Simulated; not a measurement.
# Counting the atoms in a cell of KYSe₂

KYSe₂, tetragonal, space group P4̄m2 (No. 115), with a = 4.375 Å and c = 7.556 Å. This is the relaxed structure, by LDA.

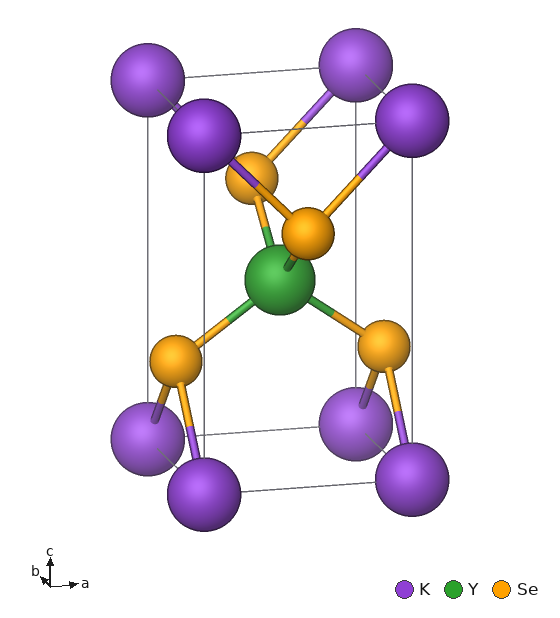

The picture shows more atoms than one cell owns: a corner is shared by eight cells, an edge by four and a face by two. That gives:

| element | place | drawn | share of each | atoms |
| --- | --- | --- | --- | --- |
| K | at a corner | 8 | 1/8 | 1 |
| Y | inside | 1 | 1 | 1 |
| Se | on a face | 4 | 1/2 | 2 |

So the cell holds 1 K, 1 Y and 2 Se, which is one formula unit of KYSe₂.

Its volume is 144.61 Å³ and the atoms in it weigh 285.95 u, so the density is 285.95 × 1.6605 / 144.61 = 3.28 g/cm³.

This arrangement was built for the calculation; it isn't taken from a measured crystal.

Cost of the run (cell relaxation, LDA, KYSe2, 4 atoms, k-mesh 6×6×4, cutoff 420 eV): 41 s of wall time on 2 threads of Arm Neoverse N1, shared host.
